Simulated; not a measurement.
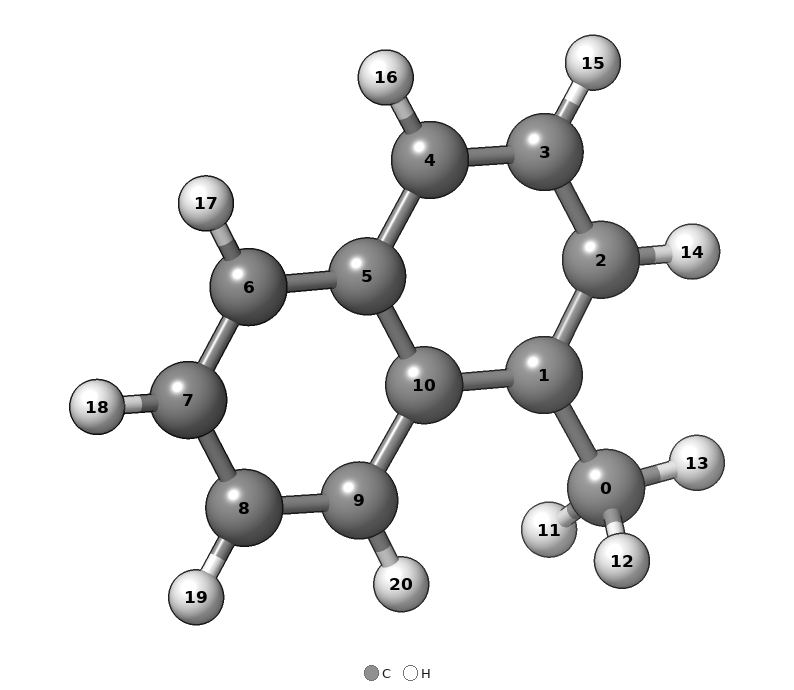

Starting geometry of the run. Atoms are numbered from 0, in the order of the input.

Input file:

```yaml
crystal:
  periodic: [false, false, false]
  atoms:
    - {symbol: C, position_ang: [1.816283, -1.630034, -1.038076]}
    - {symbol: C, position_ang: [0.446262, -1.107882, -0.738494]}
    - {symbol: C, position_ang: [-0.664754, -1.748618, -1.224040]}
    - {symbol: C, position_ang: [-1.964921, -1.281040, -0.958278]}
    - {symbol: C, position_ang: [-2.151057, -0.161954, -0.199699]}
    - {symbol: C, position_ang: [-1.040859, 0.535243, 0.324514]}
    - {symbol: C, position_ang: [-1.206263, 1.694786, 1.111962]}
    - {symbol: C, position_ang: [-0.126138, 2.364387, 1.616442]}
    - {symbol: C, position_ang: [1.173807, 1.898539, 1.352635]}
    - {symbol: C, position_ang: [1.366226, 0.776809, 0.592202]}
    - {symbol: C, position_ang: [0.273056, 0.061195, 0.055232]}
    - {symbol: H, position_ang: [2.356057, -1.890960, -0.122892]}
    - {symbol: H, position_ang: [2.422082, -0.889504, -1.568569]}
    - {symbol: H, position_ang: [1.759241, -2.523919, -1.659876]}
    - {symbol: H, position_ang: [-0.537451, -2.640084, -1.829538]}
    - {symbol: H, position_ang: [-2.817010, -1.816745, -1.361024]}
    - {symbol: H, position_ang: [-3.149072, 0.207220, 0.011173]}
    - {symbol: H, position_ang: [-2.213281, 2.046842, 1.310549]}
    - {symbol: H, position_ang: [-0.268387, 3.253683, 2.219718]}
    - {symbol: H, position_ang: [2.027603, 2.432075, 1.754684]}
    - {symbol: H, position_ang: [2.373973, 0.430459, 0.398272]}
basis:
  gaussian: {orbitals: "6-31G*"}
hamiltonian: {xc: {name: BLYP}, dispersion: d4}
md: {timestep: 0.5 fs, n_steps: 20, ensemble: nvt_nose_hoover, temperature: 300, initial_velocities: maxwell_boltzmann, seed: 380}
```

It was started with:

```sh
dft run in.yaml --threads 4 --pin off --events-out ev --progress --plain --max-ram 46080MiB --backend cuda --devices 0, --max-vram 37GiB
```

Output (its end):

```
mean field -11564.45112484 eV, -424.9857401714 hartree, gradient 8.6e-6 eV, S^2 0.000000; 0 other end points of the search recorded, 0 dependent functions left out
the calculation of the forces begins
reference -11564.45150839 eV, -424.9857542664 hartree; 38, 38 occupied and 147, 147 virtual orbitals, 2229 factors
2229 factors; their error is unknown
mean field -11564.45112484 eV, -424.9857401714 hartree, gradient 8.5e-6 eV, S^2 0.000000; 1 other end points of the search recorded, 0 dependent functions left out
the calculation of the forces begins
reference -11564.45150839 eV, -424.9857542664 hartree; 38, 38 occupied and 147, 147 virtual orbitals, 2229 factors
md step    20: t =    10.00 fs  T =   181.5 K  F+E_penalty+E_count = -11565.96899910 eV  E_kin = 0.445658 eV  conserved = -11565.52435988 eV  (58 SCF iters, 3 dispersion substeps)
Total energy: -11565.96938265 eV, -425.0415351166 hartree
Atom 0 at     1.860152    -1.614280    -1.022111 Å, force     0.388075     0.156210    -1.393016 eV/Å
Atom 1 at     0.467155    -1.185674    -0.723800 Å, force    -0.568064     0.769772     0.053074 eV/Å
Atom 2 at    -0.673085    -1.763124    -1.270297 Å, force    -0.238722     0.365572     0.553292 eV/Å
Atom 3 at    -1.971985    -1.249972    -0.986851 Å, force    -0.211016     0.850479     0.117477 eV/Å
Atom 4 at    -2.196535    -0.148792    -0.132277 Å, force     1.835690    -1.186493    -1.158516 eV/Å
Atom 5 at    -1.043798     0.528429     0.345140 Å, force    -0.116302    -0.315731     0.319446 eV/Å
Atom 6 at    -1.226645     1.703755     1.137972 Å, force     0.828681    -0.020123    -0.243329 eV/Å
Atom 7 at    -0.135416     2.408030     1.619558 Å, force     0.019982    -0.574153    -0.879325 eV/Å
Atom 8 at     1.164547     1.917701     1.337626 Å, force    -0.064750    -0.706432    -0.043347 eV/Å
Atom 9 at     1.383401     0.744144     0.596160 Å, force    -0.426238     0.814778     0.228511 eV/Å
Atom 10 at     0.280866     0.010407     0.023131 Å, force     0.235342     1.100705     1.404125 eV/Å
Atom 11 at     2.521537    -1.720481    -0.164849 Å, force     0.063969    -0.167908     0.487814 eV/Å
Atom 12 at     2.360175    -0.849150    -1.693412 Å, force    -0.299710    -0.589401     0.382990 eV/Å
Atom 13 at     1.805809    -2.559271    -1.572242 Å, force     0.359998    -0.253823    -0.104626 eV/Å
Atom 14 at    -0.614735    -2.637054    -1.903014 Å, force     0.184524    -0.354838    -0.329817 eV/Å
Atom 15 at    -2.766472    -1.636475    -1.607751 Å, force    -0.657311    -0.444818     0.166239 eV/Å
Atom 16 at    -3.141245     0.253410     0.149589 Å, force    -1.098623     0.114966    -0.087193 eV/Å
Atom 17 at    -2.226151     2.077770     1.287930 Å, force    -0.573985     0.096270     0.115090 eV/Å
Atom 18 at    -0.247830     3.379034     2.065030 Å, force    -0.143625     0.460772     0.607646 eV/Å
Atom 19 at     1.992689     2.443802     1.793963 Å, force     0.514067     0.158976    -0.071503 eV/Å
Atom 20 at     2.424695     0.462882     0.441547 Å, force    -0.031982    -0.274781    -0.125031 eV/Å
Dipole moment:     0.059195     0.007657    -0.055065 e Å
```

The calculation finished and met its thresholds.

The run behind this (21 atoms in its input) needed 31 s (wall time) on one NVIDIA H100 GPU, with 4 threads of AMD EPYC 7R13. The host and GPU were shared, so the time is rough. The program was a development build.
